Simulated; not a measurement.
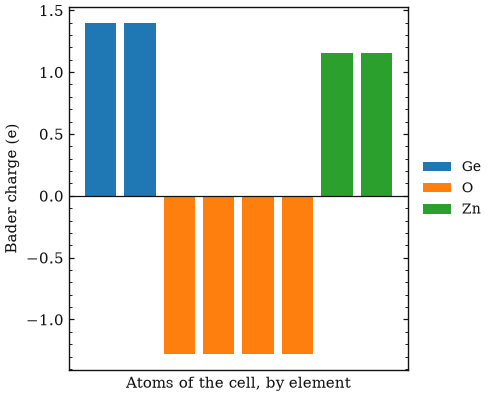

Bader charges of the atoms (positive: electrons lost).

System: ZnGeO$_{2}$, space group I-42d (No. 122), 8 atoms in the cell, a structure borrowed from another compound.

Method: DFT with r2SCAN, PAW plane waves, no spin polarisation, 8×8×7 k mesh, 500 eV cutoff, Methfessel-Paxton smearing of 0.2 eV.

Question: What are the charges by element?

Answer: The Bader charges are Ge +1.39 e, Zn +1.16 e and O −1.28 e. Summed over the cell, Ge gives up most (2.8 e) and O takes most (5.1 e).

The structure was built from a prototype or by substitution, so it need not be a known phase. The atoms aren't at rest in this cell (largest force 1.9 eV/Å), so the relaxed material can differ.

The run behind this (8 atoms in its input) took 4.4 min on one thread (processor not recorded). The program was a development build.
